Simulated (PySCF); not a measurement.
## Two runs on C₃H₄F₂Si

System: C₃H₄F₂Si.
Method of run A: TDDFT PBE/def2-SVPD, vertical, gas phase, core orbitals frozen in the response (PySCF 2.14.0).

The geometry comes from this level: PBE0-D3(BJ)/def2-SVP. Text and figures count atoms from 1; the logs count them from 0 in places.

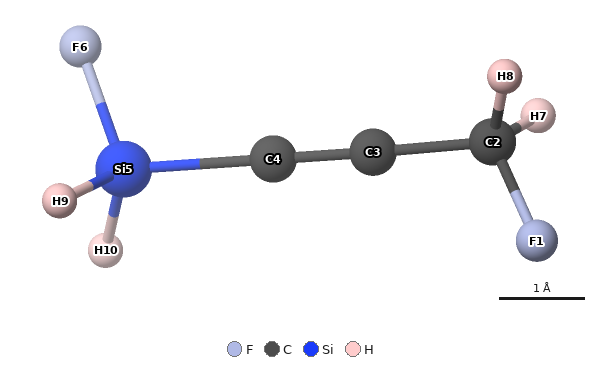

Figure 1. The structure as given in the input (ball-and-stick view, seen at a tilt; atoms are numbered from 1 in the order of the input). Bond lengths as drawn: C–C 1.22 to 1.46 Å, C–F 1.37 Å, C–H 1.10 Å, C–Si 1.83 Å, F–Si 1.62 Å and H–Si 1.49 Å.

## Input file, run A
```
{"job": {"kind": "uv", "xc": "PBE", "basis": "def2-SVPD", "ip": true}, "charge": 0, "multiplicity": 1}
F     -2.850419     1.041711    -0.137509
C     -2.205137    -0.142060    -0.363772
C     -0.769431    -0.031815    -0.132731
C      0.431437     0.038175     0.056779
Si     2.231753     0.143680     0.339258
F      2.875194    -1.323184     0.075640
H     -2.386660    -0.457471    -1.406299
H     -2.625871    -0.913873     0.304344
H      2.506186     0.524053     1.748379
H      2.843352     1.099209    -0.619339
```

The first line tells a small driver script what to run in PySCF; the rest is the geometry in Å.

Command:
```bash
OMP_NUM_THREADS=1 python <driver script> task.json out
```

Hardware: 1 CPU thread, shared host.

## Output (run A)
```
coarse grid: 9536 points
cycle   1  E = -604.8853272457  dE =  5.056e-01  |g| = 6.984e-01  |ddm| = 7.559e+00
cycle   2  E = -604.5961829652  dE =  2.891e-01  |g| = 1.437e+00  |ddm| = 2.543e+00
cycle   3  E = -604.9653710075  dE = -3.692e-01  |g| = 2.516e-01  |ddm| = 1.572e+00
cycle   4  E = -604.9766882067  dE = -1.132e-02  |g| = 1.521e-01  |ddm| = 4.597e-01
cycle   5  E = -604.9821473233  dE = -5.459e-03  |g| = 5.121e-02  |ddm| = 2.100e-01
cycle   6  E = -604.9827540343  dE = -6.067e-04  |g| = 8.797e-03  |ddm| = 7.385e-02
cycle   7  E = -604.9827704569  dE = -1.642e-05  |g| = 3.642e-03  |ddm| = 1.849e-02
cycle   8  E = -604.9827729169  dE = -2.460e-06  |g| = 8.099e-04  |ddm| = 4.837e-03
final grid: 90248 points
cycle   9  E = -605.0892617405  dE = -1.276e-05  |g| = 1.124e-02  |ddm| = 9.017e-02
cycle  10  E = -605.0891987474  dE =  6.299e-05  |g| = 2.162e-02  |ddm| = 3.211e-02
cycle  11  E = -605.0892868828  dE = -8.814e-05  |g| = 2.746e-03  |ddm| = 1.935e-02
cycle  12  E = -605.0892883285  dE = -1.446e-06  |g| = 1.295e-03  |ddm| = 4.399e-03
cycle  13  E = -605.0892887495  dE = -4.210e-07  |g| = 2.348e-04  |ddm| = 1.512e-03
cycle  14  E = -605.0892887635  dE = -1.404e-08  |g| = 3.047e-05  |ddm| = 3.399e-04
cycle  15  E = -605.0892887636  dE = -1.328e-10  |g| = 1.885e-05  |ddm| = 6.460e-05
converged SCF energy = -605.0892887636

Static polarisability (au): isotropic 66.210, principal 50.942 51.504 96.183

Singlet excitations
state   eV       nm        f      main configurations
  1   4.9319    251.4   0.00075   H->L 1.00
  2   5.8010    213.7   0.01136   H-1->L 0.64, H->L+1 0.36
  3   6.3971    193.8   0.00111   H-2->L 0.98
  4   6.5437    189.5   0.00018   H-1->L+1 0.97
  5   6.8505    181.0   0.00016   H-4->L 0.99
  6   6.8926    179.9   0.00945   H-3->L 0.98
  7   6.9786    177.7   0.00048   H->L+2 0.99
  8   7.2260    171.6   0.39006   H-5->L 0.27, H->L+1 0.25, H->L+3 0.12
  9   7.2449    171.1   0.03536   H->L+3 0.86
 10   7.2950    170.0   0.25107   H-5->L 0.64, H->L+1 0.14

Triplet excitations (Tamm-Dancoff, eV): 4.5826 4.6282 5.1614 6.0619
Vertical ionisation energy (delta-SCF) = 10.0811 eV
Vertical electron affinity (delta-SCF) = -0.2359 eV
```

Run B used a changed input.

## The two runs side by side

```tsv
quantity	run A	run B
outcome	converged	converged
total energy (hartree)	−605.089289	−602.080971
HOMO (eV)	−7.11	−7.24
LUMO (eV)	−2.24	−2.50
dipole moment (D)	0.78	0.76
lowest excitation (eV)	4.93	4.83
SCF iterations	15	15
strongest computed line (eV)	7.23	7.20
basis functions	162	162
wall time (shared host)	1.8 min	78 s
```

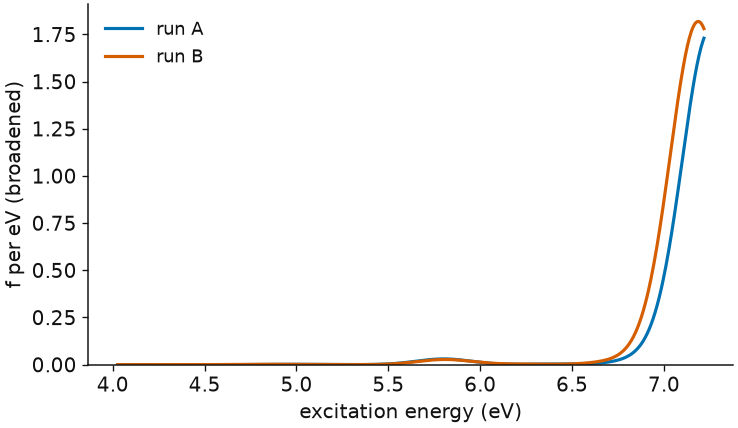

Figure 2. Absorption of the two runs from their computed states, each broadened by a Gaussian of 0.35 eV full width; the range ends where the shorter list of states ends.

Which change of the input explains these differences?

The change (lines with − go, lines with + come):
```diff
-"xc": "PBE"
+"xc": "LDA"
```

The total energies belong to different methods, so their difference says nothing on which is more stable or more accurate. The HOMO goes from −7.11 to −7.24 eV. The LUMO goes from −2.24 to −2.50 eV. The lowest excitation goes from 4.93 to 4.83 eV. The functional changes from PBE to LDA. The number of SCF iterations is the same.

## Output (run B)
```
coarse grid: 9536 points
cycle   1  E = -601.9221366550  dE =  4.881e-01  |g| = 6.578e-01  |ddm| = 9.274e+00
cycle   2  E = -601.6561600954  dE =  2.660e-01  |g| = 1.371e+00  |ddm| = 2.745e+00
cycle   3  E = -601.9931591746  dE = -3.370e-01  |g| = 2.515e-01  |ddm| = 1.540e+00
cycle   4  E = -602.0045074584  dE = -1.135e-02  |g| = 1.502e-01  |ddm| = 4.517e-01
cycle   5  E = -602.0098380234  dE = -5.331e-03  |g| = 5.097e-02  |ddm| = 2.091e-01
cycle   6  E = -602.0104293540  dE = -5.913e-04  |g| = 8.328e-03  |ddm| = 6.932e-02
cycle   7  E = -602.0104437659  dE = -1.441e-05  |g| = 3.544e-03  |ddm| = 1.979e-02
cycle   8  E = -602.0104460867  dE = -2.321e-06  |g| = 7.966e-04  |ddm| = 5.188e-03
final grid: 90248 points
cycle   9  E = -602.0809664103  dE = -2.288e-05  |g| = 5.324e-03  |ddm| = 1.063e-01
cycle  10  E = -602.0809521054  dE =  1.430e-05  |g| = 1.073e-02  |ddm| = 1.447e-02
cycle  11  E = -602.0809710645  dE = -1.896e-05  |g| = 8.300e-04  |ddm| = 8.794e-03
cycle  12  E = -602.0809710953  dE = -3.087e-08  |g| = 7.449e-04  |ddm| = 1.815e-03
cycle  13  E = -602.0809712338  dE = -1.384e-07  |g| = 1.562e-04  |ddm| = 9.171e-04
cycle  14  E = -602.0809712398  dE = -6.070e-09  |g| = 2.268e-05  |ddm| = 1.987e-04
cycle  15  E = -602.0809712399  dE = -1.181e-10  |g| = 5.584e-06  |ddm| = 6.354e-05
converged SCF energy = -602.0809712399

Static polarisability (au): isotropic 67.058, principal 51.749 51.996 97.429

Singlet excitations
state   eV       nm        f      main configurations
  1   4.8265    256.9   0.00086   H->L 1.00
  2   5.8076    213.5   0.01025   H-1->L 0.63, H->L+1 0.36
  3   6.2260    199.1   0.00108   H-2->L 0.99
  4   6.5795    188.4   0.00033   H-1->L+1 0.90, H-4->L 0.08
  5   6.7697    183.1   0.00009   H-4->L 0.91, H-1->L+1 0.08
  6   6.7979    182.4   0.00787   H-3->L 0.98
  7   7.0126    176.8   0.00054   H->L+2 0.98
  8   7.1290    173.9   0.16399   H-5->L 0.71, H->L+1 0.11
  9   7.2004    172.2   0.43950   H->L+1 0.26, H-5->L 0.24, H->L+3 0.15
 10   7.2177    171.8   0.08931   H->L+3 0.83

Triplet excitations (Tamm-Dancoff, eV): 4.5906 4.7862 5.3452 6.0386
Vertical ionisation energy (delta-SCF) = 10.2117 eV
Vertical electron affinity (delta-SCF) = -0.0443 eV
```

Hardware for the timed runs behind this: one thread of Arm Neoverse N1. The machines were shared with other jobs.
